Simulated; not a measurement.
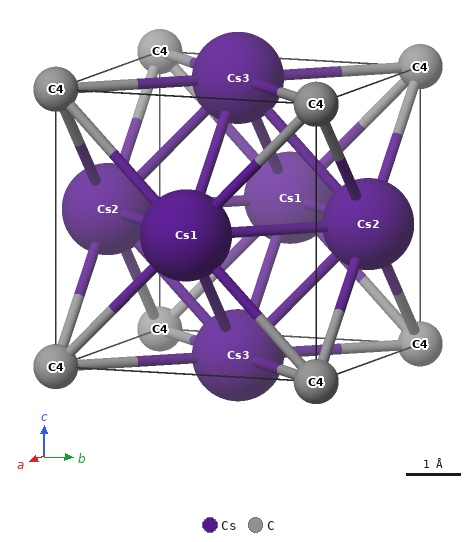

**Figure 1.** The input geometry (ball-and-stick view of the cell of the calculation, seen slightly off an axis; atoms are numbered from 1 in the order of the input). Near neighbours in the crystal (not all of them lie inside the picture): Cs has 4 C at 3.68 Å and 8 Cs at 3.68 Å; C has 12 Cs at 3.68 Å.

**Single-point calculation of Cs3C**

Cs3C (Pm-3m, 4 atoms in the cell), computed with DFT PBE, scalar-relativistic, plane waves, PAW, no spin polarisation.

The structure was made by swapping elements on the sites of another compound; it need not be a known phase. It belongs to a series of runs on one base structure; here: Cu3Au (L1_2) type (Pm-3m, No. 221). Figures and captions count atoms from 1; the log counts them from 0 in places.

The input
```yaml
crystal:
  lattice:
    - [5.2009119262, 0.0, 0.0]
    - [0.0, 5.2009119262, 0.0]
    - [0.0, 0.0, 5.2009119262]
  atoms:
    - { symbol: Cs, position: [0.0, 0.5, 0.5] }
    - { symbol: Cs, position: [0.5, 0.0, 0.5] }
    - { symbol: Cs, position: [0.5, 0.5, 0.0] }
    - { symbol: C, position: [0.0, 0.0, 0.0] }
basis:
  ecutwfc: 420
kpoints:
  mp_grid: { grid: [4, 4, 4] }
hamiltonian:
  xc: pbe
scf:
  occupations: { method: gaussian, width: 0.1 }
  lower_state_search: "off"
output:
  forces: true
  stress: true
  eigenvalues: true
```

Launch command:
```bash
dft run input.yaml --threads 1 --pin off --max-ram 2560MiB --backend cpu --events-out ev --progress --plain --runs-dir out
```

Log
```
Engine: dft, x86_64-unknown-linux-gnu
Pseudopotentials: kind: paw
Pseudopotential: Cs, paw, valence charge 9, recommended cutoff 420 eV (normal), Cs.paw
Pseudopotential: C, paw, valence charge 4, recommended cutoff 420 eV (normal), C.paw
Functional definition: PBE
  parameter kappa = 0.804
  parameter beta = 0.06672455060314922
  exchange = pbe_x(kappa = kappa, mu = beta*pi^2/3)
  correlation = pbe_c(beta = beta)
Crystal: 4 atoms, lattice volume = 140.682 Å³
Basis set: ecut = 420 eV, 2777 PW (Γ), exchange–correlation on 72×72×72 points (8 copies of the dense FFT grid, shifted against one another)
Bands: 20, of which v1, the nominal top of the filled ones, is band 16 counted from 1 (15 counted from 0)
Symmetry: 48 space group operations
Space group: Pm-3m (ITA 221), of the structure as read, at distance tolerance 5.2e-5 Å
k-points: 10 of 64
Non-local potential: Cs, projectors of the file, l = 0: 3, l = 1: 2, l = 2: 2, l = 3: 2
Non-local potential: C, projectors of the file, l = 0: 2, l = 1: 2, l = 2: 1
PAW form: soft (Blöchl's): semilocal exchange-correlation on the pseudo side does not see the compensation charge
PAW one-centre angular grid: Cs, 194 points (default); XC on 64 Gauss nodes
PAW one-centre angular grid: C, 110 points (default); XC on 64 Gauss nodes
Initial density: superposition of atomic densities (neutral atoms: chi_scale 0, normalization atom), corrected by the library's trained network
Initial wavefunctions: pseudopotential atomic-orbital guess
Functional: x = pbe(κ = 0.804, μ = 0.2195149727645171), c = pbe(β = 0.06672455060314922)
SCF iter   1: F=—  HF=-17257.026500 eV  |F-HF|=—  |Δ(HF+E_count)|=         —  Δρ=2.72e-3  dr2=3.01e-2  ethr=1.77e-3  ⟨swp⟩=10.0  Hψ=1195  notcnv=0
preconditioner: auto → Kerker (q_TF=auto, 2.120 Å⁻¹)  [metal: Δε(μ)=0.078 eV  Ē_g=9.685 eV  σ=0.100 eV  W_gap=0.39  n_scr=26 (ndim 8)  ℏωp=15.7 eV  f_vac=0.000  D(μ)=7.42/eV (n_scr^D=80)]
SCF iter   2: F=—  HF=-17257.026179 eV  |F-HF|=—  |Δ(HF+E_count)|=   3.20e-4  Δρ=1.91e-3  dr2=7.83e-3  ethr=9.71e-5  ⟨swp⟩=1.6  Hψ=293  notcnv=0
SCF iter   3: F=—  HF=-17257.025975 eV  |F-HF|=—  |Δ(HF+E_count)|=   2.04e-4  Δρ=8.61e-4  dr2=1.27e-3  ethr=2.53e-5  ⟨swp⟩=2.0  Hψ=238  notcnv=0
SCF iter   4: F=—  HF=-17257.026557 eV  |F-HF|=—  |Δ(HF+E_count)|=   5.82e-4  Δρ=5.09e-4  dr2=5.89e-4  ethr=4.11e-6  ⟨swp⟩=2.1  Hψ=337  notcnv=0
SCF iter   5: F=—  HF=-17257.026613 eV  |F-HF|=—  |Δ(HF+E_count)|=   5.56e-5  Δρ=6.04e-5  dr2=5.81e-6  ethr=1.90e-6  ⟨swp⟩=2.0  Hψ=231  notcnv=0
SCF iter   6: F=—  HF=-17257.026660 eV  |F-HF|=—  |Δ(HF+E_count)|=   4.74e-5  Δρ=1.69e-5  dr2=7.53e-7  ethr=1.87e-8  ⟨swp⟩=2.4  Hψ=342  notcnv=0
SCF iter   7: F=-17257.026660 eV  HF=-17257.026660 eV  |F-HF|=2.88e-8  |Δ(HF+E_count)|=   1.08e-8  Δρ=5.43e-6  dr2=9.41e-8  ethr=3.23e-10  ⟨swp⟩=6.4  Hψ=927  notcnv=0
SCF 1 converged in 7 iterations: F = -17257.026660 eV  dr2 = 9.41e-8
  greatest PAW one-centre occupation: 0.927 electrons in one spin orbital (limit 2), on the Cs atom at site 2 (counted from 0), in its partial waves of l = 0
SCF converged after 7 iterations
Free energy (F): -17257.026660 eV
Harris-Foulkes:  -17257.026660 eV  (|F-HF|=2.88e-8)
Internal energy: -17256.985417 eV  (E = F + TS)
E sigma→0 (E₀):  -17257.006039 eV
Entropy (-TS):   -0.041243 eV (-10.311 meV/atom)
Fermi energy:    7.909415 eV
--- Per-component energies (eV) ---
  E_band       = -97.321061
  E_kinetic    = 509.258666
  E_local      = -646.638878  (includes V_loc(G=0)·N_el)
  E_nonlocal   = 118.456750
  E_hartree    = 213.032998
  E_xc         = -569.782832
  E_vxc        = -437.641430  (∫ρ·V_xc dr)
  E_paw        = -15297.919335  (= ΣΔE_a)
  E_vpaw       = -66.822558  (= ΣTr[D̂ρ^β])
  E_aug_tail   = -0.000001  (compensation charges beyond the density's cutoff)
  E_ewald      = -1583.392785
  E_smearing   = -0.041243  (= −TS)
  E_closure    = 0.000000  (closes the sum)
  Σ components = -17257.026660   (vs F -17257.026660, Δ=0.00e0)
--- Forces (eV/Å), atoms counted from 1 ---
  atom   1  Cs     0.00000000     0.00000000     0.00000000
  atom   2  Cs     0.00000000    -0.00000000    -0.00000000
  atom   3  Cs     0.00000000    -0.00000000     0.00000000
  atom   4  C     -0.00000000     0.00000000     0.00000000
  max |Σ_I F_I| component: 1.19e-29 eV/Å
--- Stress (GPa, compression-positive) ---
        1.825033      -0.000000       0.000000
        0.000000       1.825033      -0.000000
        0.000000       0.000000       1.825033
  P = ⅓ Tr σ = 1.8250 GPa (18.250 kbar)
--- Band table (eV; the first three rows and the last of 10) ---
  k-point 0: bands = ["-15.9056", "-15.2446", "-15.2446", "-3.5367", "-3.5367", "-3.5367", "-1.9665", "-1.9665", "-1.9665", "-1.3917", "-1.3917", "-1.3917", "0.1144", "6.5480", "8.3354", "8.3354", "8.3354", "8.9725", "8.9725", "8.9725"]
  k-point 1: bands = ["-15.8266", "-15.3340", "-15.2425", "-3.3950", "-3.3950", "-3.3258", "-2.0767", "-2.0767", "-2.0294", "-1.8825", "-1.5083", "-1.5083", "0.3147", "7.2062", "7.4270", "8.0052", "8.0052", "9.1449", "9.7531", "9.7777"]
  k-point 2: bands = ["-15.6962", "-15.4748", "-15.2404", "-3.1979", "-3.1979", "-2.7430", "-2.6915", "-2.2797", "-2.2797", "-2.0905", "-1.5835", "-1.5835", "0.4787", "6.8337", "7.8140", "7.8140", "8.3224", "9.3700", "10.9522", "10.9638"]
  k-point 9: bands = ["-15.4603", "-15.4603", "-15.4603", "-4.5031", "-3.2515", "-3.2515", "-3.2515", "-1.5750", "-1.5750", "-1.2155", "-1.2155", "-1.2155", "0.1345", "8.2466", "8.2466", "8.2466", "8.8606", "8.8606", "8.8606", "10.0320"]
```

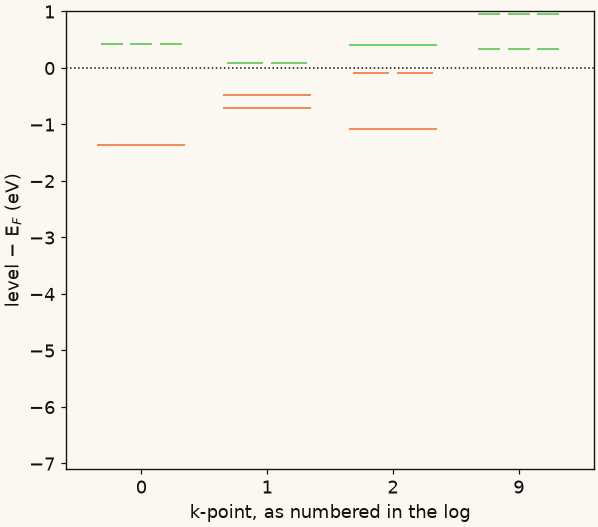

**Figure 2.** Kohn–Sham levels near the Fermi level (dotted) at the few k-points that the log prints; levels within 0.02 eV of each other stand side by side. The system is metallic on the full mesh.

Key numbers

```csv
quantity,value
outcome,converged
space group (tolerance 0.01 Å),Pm-3m (221)
electrons treated,31
free energy,−17257.0267 eV
Fermi energy,7.909 eV
gap on the k-point mesh,none (metallic)
pressure,1.83 GPa
largest force (length of the vector),under 0.001 eV/Å
hardware,"1 thread of Intel Xeon (Granite Rapids), 128 GiB of memory available, shared host"
wall time,1.1 s
peak memory,0.4 GiB
```
